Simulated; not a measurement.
**Single-point calculation of Cu**

Cu (Fd-3m, 2 atoms in the cell), set up with DFT, PBEsol, all-electron LAPW.

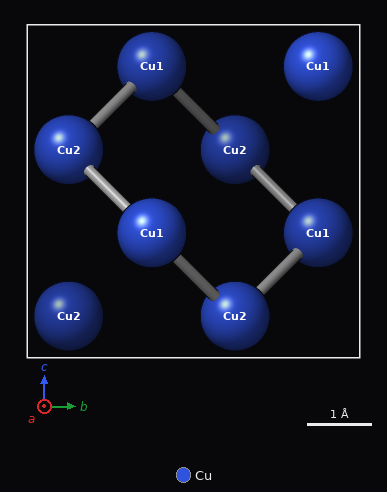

Fig. 1: The structure as given in the input (ball-and-stick view of the cell 4 times as large as that of the calculation, set on its symmetry axes, along the a axis; atoms are numbered from 1 in the order of the input). An atom can appear more than once, as a periodic image.

## The input
```yaml
crystal:
  lattice:
    - [0.0, 2.6159309447, 2.6159309447]
    - [2.6159309447, 0.0, 2.6159309447]
    - [2.6159309447, 2.6159309447, 0.0]
  atoms:
    - { symbol: Cu, position: [-0.125, -0.125, -0.125] }
    - { symbol: Cu, position: [0.125, 0.125, 0.125] }
kpoints:
  mp_grid: { grid: [14, 14, 14] }
  band_path:
    path:
      - [0.0, 0.0, 0.0]
      - [0.5, 0.0, 0.5]
      - [0.625, 0.25, 0.625]
      - [0.375, 0.375, 0.75]
      - [0.0, 0.0, 0.0]
      - [0.5, 0.5, 0.5]
      - [0.5, 0.25, 0.75]
      - [0.5, 0.0, 0.5]
    npoints: 14
scf:
  max_iter: 100
hamiltonian:
  xc: pbesol
  pseudopotentials: { kind: all_electron, lapw: { basis_error: 0.001 } }
output:
  forces: true
  stress: true
  eigenvalues: true
  populations: true
```

Hardware: 1 thread of Arm Neoverse V1, 112 GiB of memory available, shared host.

Launched with:
```bash
dft run input.yaml --threads 1 --pin off --max-ram 2048MiB --backend cpu --events-out ev --progress --plain --runs-dir out
```

## What the program printed
```
Error: YAML parse error: `scf.occupations.method` is required: fixed only where the cell keeps a band gap throughout the run, explicit beside scf.occupations.values (under evaluate: without them), else a smearing such as fermi_dirac (scf.occupations.width is optional; its entry in the input reference gives the default)
```

## What the run reported

| quantity | value |
| --- | --- |
| outcome | refused by the program |
| space group (tolerance 0.01 Å) | Fd-3m (227) |

## What went wrong

A setting was made wrong on purpose: no occupation method (`scf.occupations`). The program refused the input: “YAML parse error: `scf.occupations.method` is required: fixed only where the cell keeps a band gap throughout the run, explicit beside scf.occupations.values (under evaluate: without them), else a smearing such as fermi_dirac (scf.occupations.width is optional; its entry in the input reference gives the default)”

The run behind this (2 atoms in its input) lasted 0.03 s of wall time on one thread of Arm Neoverse V1. The machine was shared, and the program was a development build.
